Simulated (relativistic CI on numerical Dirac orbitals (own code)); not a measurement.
Run report: Ti³⁺, relativistic CI calculation

Ti³⁺. Computed at this level: Dirac-Coulomb-Breit CI, KLI orbitals optimised for each configuration, model QED (radiative potential, 1s self-energy scaled to tabulated hydrogen-like ionisation energies), valence Slater integrals scaled by 0.8, multiplet model of core-to-valence dipole absorption in a parametric crystal field (relativistic CI on numerical Dirac orbitals, in-house).

## Input file
```
atom Ti  Z=22  charge=3  electrons=19
nucleus A=48  rms_radius_fm=3.5921
hamiltonian dirac-coulomb  breit=on  qed=on  c_scale=1
orbitals kli  potential=per-configuration
slater_scale 0.8
correlation none
mixing on
configurations
  [Ar] 3d
  [He] 2s2 2p5 3s2 3p6 3d2
end
absorption L2,3 T=300 lorentz=0.4 gauss=0.3
crystal_field Td 10Dq=-5050
```

Hardware: 1 CPU thread, shared host.

Launched within a batch (the task file carries these settings):
```bash
python <driver script> task.json out
```

The program writes its results to a structured record and prints no log; tables and figures of this report are taken from that record.

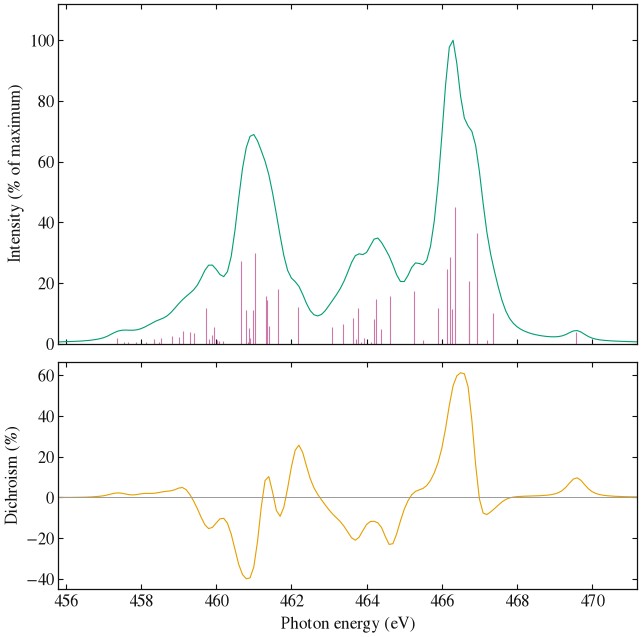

L₂,₃ X-ray absorption of Ti³⁺ (titanium, Z = 22), [Ar] 3d, in a field of Td symmetry with 10Dq = −5,050 cm⁻¹. Sticks are the strongest transitions, on a scale of their own. Multiplet model: relativistic Dirac–Coulomb–Breit theory, one configuration a step, Slater integrals scaled by 0.8, 300 K, Voigt broadening (Lorentzian 0.4 eV, Gaussian 0.3 eV full widths), computed with a radial Dirac CI code. Dichroism is for the ground state at zero temperature, magnetised by an exchange field of 10 meV on Sz. The main maxima lie at 459.9 eV (26), 461.0 eV (69), 464.3 eV (35) and 466.3 eV (100), heights in % of the largest; the centroid is at 463.7 eV. The ground state has S = 0.50. The circular dichroism (Δm = −1 less Δm = +1) is largest at 466.5 eV, 61 % of the isotropic maximum. The magnetised ground state has ⟨Lz⟩ = 0.11 and ⟨Sz⟩ = −0.50.

## Results in brief

| quantity | value |
| --- | --- |
| outcome | converged |

## Notes

Caveats: free-ion energies, so absolute edge positions are off by a few eV from solids.
